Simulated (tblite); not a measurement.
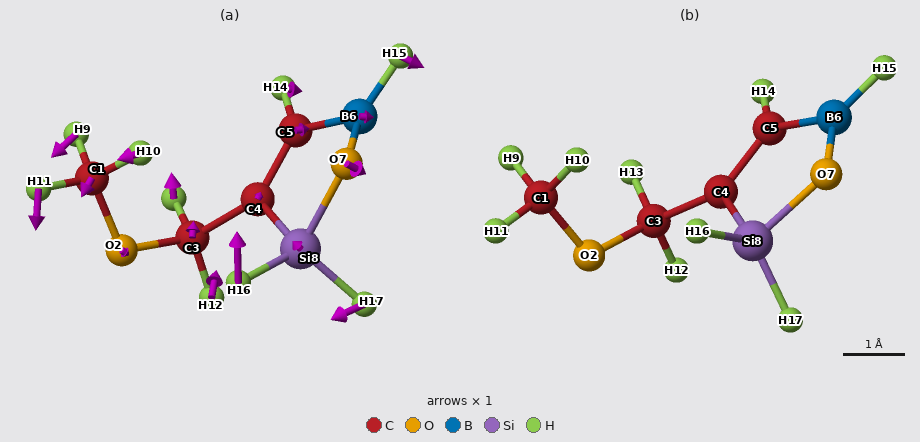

The structure of C4H9BO2Si before (left) and after (right) a relaxation, at one scale. The purple arrows give the displacements, at their true length.

The picture is a ball-and-stick view, seen at a tilt.

These are results of GFN2-xTB geometry optimisation, gas phase (tblite), not measurements. 

Question: Describe what moved and what it gained.

Answer: H16 moves most after the best rigid fit: 0.92 Å. By element the largest moves are H 0.92 Å, O 0.47 Å, C 0.37 Å, B 0.25 Å, Si 0.21 Å. Among the contacts that change: B6–O7 1.448 → 1.352 Å, O7–Si8 1.718 → 1.656 Å, B6–H15 1.209 → 1.171 Å, C4–C5 1.307 → 1.343 Å. Among the angles between lasting bonds that change: B6–O7–Si8 101.8° → 115.7°, O7–Si8–H16 114.1° → 106.5°, C5–B6–H15 122.3° → 128.2°. Among other motions, torsion angles change about O7–Si8 by about 25°, C3–C4 by about 25°, B6–O7 by about 20°. After 112 geometry steps the energy has fallen by 18.0 kcal/mol. Cost: 0.66 s on 1 thread of Arm Neoverse V2, with other jobs on the host.
